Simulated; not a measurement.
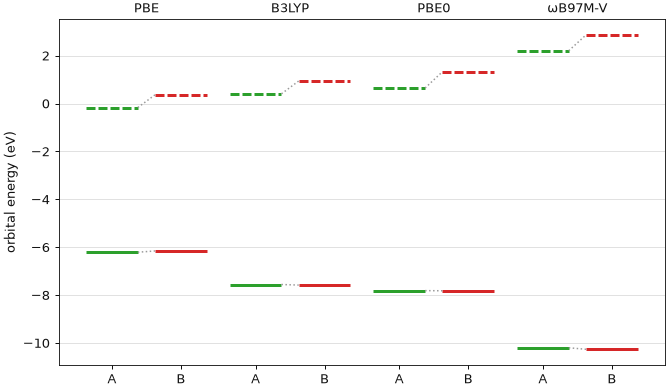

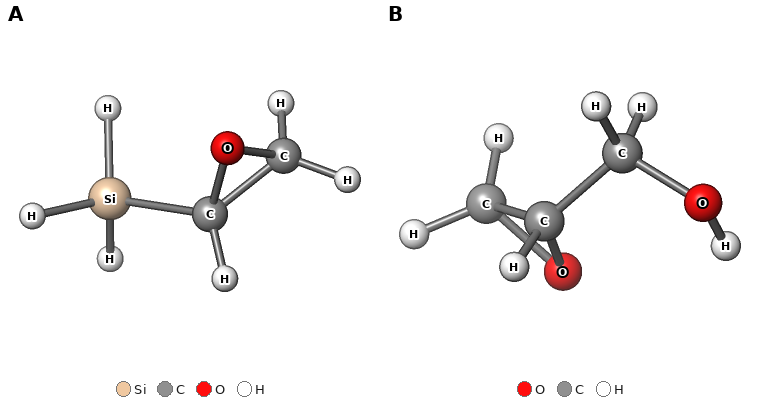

One change: A, C₂H₆OSi (SMILES [SiH3][C@H]1CO1), becomes B, C₃H₆O₂ (SMILES OC[C@H]1CO1). SiH₃ on C is replaced by CH₃O (bound through C). HOMO (solid) and LUMO (dashed) computed in def2-TZVPP at PBE0-D4/def2-TZVP geometries, both minima by their frequencies, gas phase. Empty levels above zero depend strongly on the basis.

### What does the change do to HOMO and LUMO?

PBE: the HOMO rises by 0.05 eV, the LUMO rises by 0.53 eV, and the separation goes from 6.04 to 6.52 eV. B3LYP: the HOMO falls by 0.02 eV, the LUMO rises by 0.53 eV, and the separation goes from 7.96 to 8.52 eV. PBE0: the HOMO hardly moves, the LUMO rises by 0.68 eV, and the separation goes from 8.46 to 9.15 eV. ωB97M-V: the HOMO falls by 0.06 eV, the LUMO rises by 0.66 eV, and the separation goes from 12.41 to 13.13 eV.

### Do the functionals agree on the effect?

They agree on the larger shifts, and differ in sign only where the shift is under 0.1 eV; the HOMO shift lies between −0.06 and 0.05 eV and the LUMO shift between 0.53 and 0.68 eV, while the separations themselves differ by up to 6.6 eV between functionals.

Note: one conformer of each flexible molecule.
